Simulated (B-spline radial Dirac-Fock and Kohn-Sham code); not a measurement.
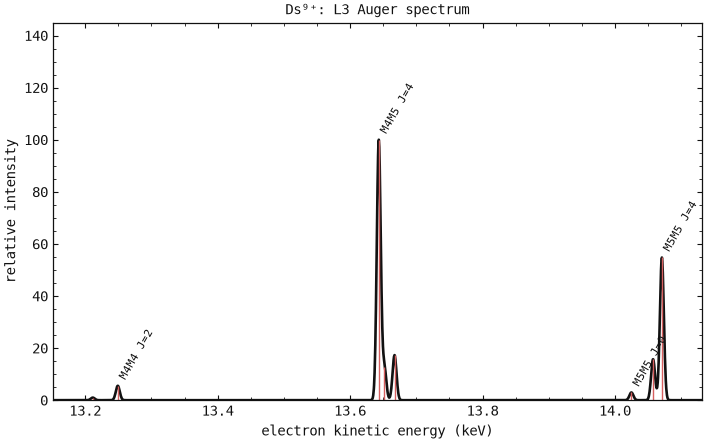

The Auger multiplet of an L3 hole with both final holes in M45, lines labelled by the leading pair of holes and J, broadened by 7.0 eV full width. Kinetic energies count from the vacuum level; very weak lines are left out. Lines are named by their largest jj component, which in light atoms can differ from the customary names. System: darmstadtium in charge state +9 (Ds⁹⁺), configuration [Rn] 5f14 6d1. Computed with a B-spline radial code: Dirac–Fock ΔSCF energies in intermediate coupling of the two holes, Coulomb rates, valence shells as spectators.

Q: How wide is the L3 level from this decay?

A: 1.50 eV from this multiplet.
